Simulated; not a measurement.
# SPW92-D3(BJ)/STO-6G (accuracy low, damping of r2scan, nuclear model gaussian) run of C4H4O (ethyne, 1-ethenyloxy-)

Aim: the vertical electron affinity of C4H4O (ethyne, 1-ethenyloxy-) at SPW92-D3(BJ)/STO-6G (accuracy low, damping of r2scan, nuclear model gaussian), from 2 runs. 

Program for the calculation: unnamed code.

## (1) The structure to begin with

C4H4O: 9 atoms, total charge 0, spin state singlet. As SMILES, `C#COC=C`. The coordinates come from a PBE0-D4/def2-TZVP relaxation.

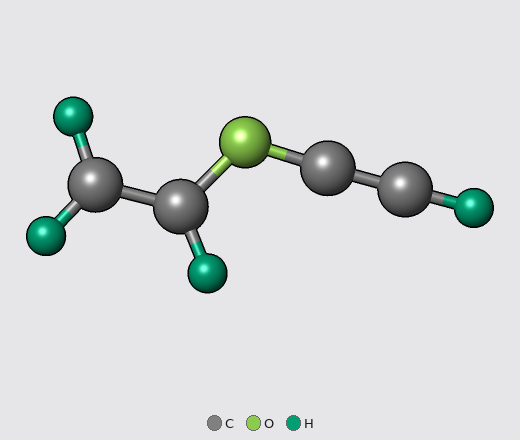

The structure, seen from a chosen angle (carbon grey, oxygen green, hydrogen teal).

## (2) A single-point energy at SPW92-D3(BJ)/STO-6G (accuracy low, damping of r2scan, nuclear model gaussian)

Contents of in.yaml:

```yaml
crystal:
  periodic: [false, false, false]
  atoms:
    - {symbol: C, position_ang: [1.514700, 2.174000, -0.090400]}
    - {symbol: C, position_ang: [0.605800, 1.410700, 0.070500]}
    - {symbol: O, position_ang: [-0.403600, 0.621700, 0.260600]}
    - {symbol: C, position_ang: [-0.232700, -0.713300, -0.056700]}
    - {symbol: C, position_ang: [-1.219300, -1.570600, 0.111800]}
    - {symbol: H, position_ang: [2.317400, 2.855900, -0.231000]}
    - {symbol: H, position_ang: [0.752500, -0.955300, -0.438200]}
    - {symbol: H, position_ang: [-2.181200, -1.260000, 0.498700]}
    - {symbol: H, position_ang: [-1.065200, -2.609300, -0.142200]}
basis:
  gaussian:
    orbitals: STO-6G.json
    nuclear_model: gaussian
hamiltonian:
  xc: {name: SPW92}
  dispersion: {method: d3bj, functional: r2scan}
  pseudopotentials:
    relativity: none
accuracy: low
scf:
  omitted_lower_state_checks: [cluster_reference, stability]
```

The basis set STO-6G is read from a file made from the Basis Set Exchange's data (not shown).

Run with:

```sh
$ dft run in.yaml --threads 1 --pin off --max-ram 2610MiB --events-out events.jsonl --progress --plain --runs-dir runs
```

Output:

```text
Warning: the engine holds no damping parameters fitted to this dispersion correction and functional, so the run takes those fitted to r2scan beside the three-body term, which d3bj leaves out (hamiltonian.dispersion, under Limitations)
Warning: RAYON_NUM_THREADS=1 ignored (pool sized by the plan → 1); use --threads N
Functional definition: SPW92
  name "SPW92"
  exchange = slater_x
  correlation = pw_c
these checks for a lower state are left out or cut short: stability, cluster_reference
383 factors; integrals over basis functions are off by at most 4.1e-5 eV
mean field evaluation 1: about -6180.4549 eV, gradient 2.6e1 eV
mean field evaluation 2: about -6165.2975 eV, gradient 7.6e1 eV
mean field evaluation 4: about -6182.2620 eV, gradient 4.3e0 eV
mean field evaluation 8: about -6182.1267 eV, gradient 1.2e-1 eV
mean field -6182.12672870 eV, -227.1889668838 hartree, gradient 5.5e-6 eV, S^2 0.000000; 0 other end points of the search recorded, 0 dependent functions left out
reference -6182.12676106 eV, -227.1889680730 hartree; 18, 18 occupied and 11, 11 virtual orbitals, 383 factors
Total energy: -6182.16875431 eV, -227.1905112963 hartree
Checks for a lower state left out: stability, cluster_reference
```

Run time: 1 s. Hardware: 1 thread of Arm Neoverse V1, shared host.

## (3) The doublet anion at the same level

Edit in.yaml of step 2 so:

```diff
@@ -16,2 +16,6 @@
     nuclear_model: gaussian
+magnetization:
+  spin_polarized: true
+  initial_magnetization: 1
+total_charge: -1
 hamiltonian:
@@ -21,4 +25,4 @@
     relativity: none
-accuracy: low
 scf:
   omitted_lower_state_checks: [cluster_reference, stability]
+accuracy: low
```

The basis set STO-6G is read from a file made from the Basis Set Exchange's data (not shown).

Run with:

```sh
$ dft run in.yaml --threads 1 --pin off --max-ram 2610MiB --events-out events.jsonl --progress --plain --runs-dir runs
```

Output, shortened:

```text
Warning: the engine holds no damping parameters fitted to this dispersion correction and functional, so the run takes those fitted to r2scan beside the three-body term, which d3bj leaves out (hamiltonian.dispersion, under Limitations)
Warning: RAYON_NUM_THREADS=1 ignored (pool sized by the plan → 1); use --threads N
Functional definition: SPW92
  name "SPW92"
[...]
385 factors; integrals over basis functions are off by at most 4.1e-5 eV
[...]
mean field -6176.16896554 eV, -226.9700231260 hartree, gradient 8.7e-6 eV, S^2 0.751279; 2 other end points of the search recorded, 0 dependent functions left out
reference -6176.16899944 eV, -226.9700243719 hartree; 19, 18 occupied and 10, 11 virtual orbitals, 385 factors
Total energy: -6176.21099269 eV, -226.9715675952 hartree
Checks for a lower state left out: stability, cluster_reference
```

Wall time 2.2 s (1 thread of Arm Neoverse V1, shared host).

## (4) What came out

Level: SPW92-D3(BJ)/STO-6G (accuracy low, damping of r2scan, nuclear model gaussian).

| quantity | value |
| --- | --- |
| singlet C4H4O: total energy | -227.19051 Eh |
| singlet C4H4O: dispersion energy | -4.05 kJ/mol |
| doublet anion: total energy | -226.97157 Eh |
| doublet anion: dispersion energy | -4.05 kJ/mol |
| doublet anion: ⟨S²⟩ | 0.751 |
| vertical electron affinity (to the doublet anion) | -5.958 eV |

In words: The anion lies 5.96 eV (575 kJ/mol) above the neutral: the electron isn't bound at this level, and such a value depends on the basis. Without diffuse functions anions come out too high. The accuracy setting (singlet C4H4O) is loose, so the last digits carry no meaning. The accuracy setting (doublet anion) is loose, so the last digits carry no meaning.
